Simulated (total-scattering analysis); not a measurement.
# Simulated diffraction from disordered C

600 atoms of disordered C at 4200 K were simulated by classical molecular dynamics, AIREBO (Stuart, Tutein and Harrison, J. Chem. Phys. 112, 6472 (2000)). The density is 1.83 g/cm³, the mean pressure −4.8 GPa at fixed volume. All curves are averages over 3.0 ps. How it was made: 600 atoms placed at random at 1.83 g/cm³, melted at 6000 K for 4 ps, cooled at 400 K/ps.

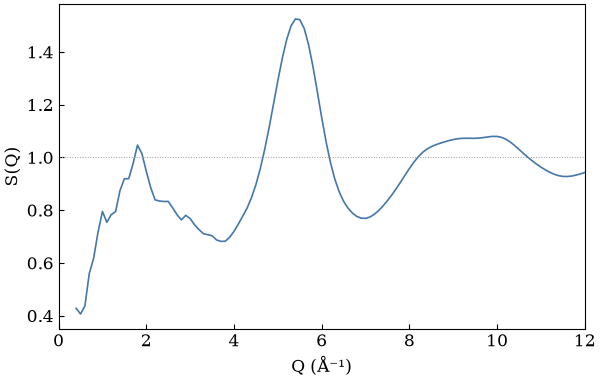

S(Q) has its highest peak at Q = 5.44 Å⁻¹, where it reaches about 1.5. With a single element every pair has the same weight, so X-rays and neutrons give the same S(Q). The nearest neighbours lie 1.44 Å apart. A smaller peak comes before it, at 1.8 Å⁻¹. Another peak follows at 9.9 Å⁻¹.

Run time: 15 min on 1 thread of Arm Neoverse V1, shared host (LAMMPS, dynamics of 67590 steps in all, C, 600 atoms).
